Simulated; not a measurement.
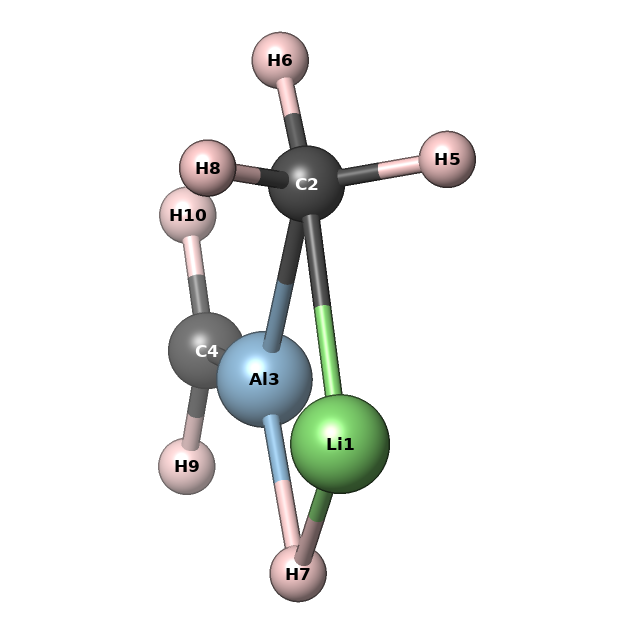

C4 lies behind Al3. The molecule seen a little off the Al3–C4 bond, Al3 in front. Distant atoms are faded towards the background colour. The geometry was computed by an optimisation with PBE-D4/def2-SVP. No frequency run is at hand to confirm it as a minimum.

What is the torsion angle C2–Al3–C4–H9? The sign is positive where the front bond must turn clockwise to cover the back bond.

Answer. 180°, antiperiplanar (anti).

Timing: the run behind this (10 atoms in its input) took 39 s of wall time on 2 threads of Arm Neoverse V2. The host was shared, and the program was a development build.
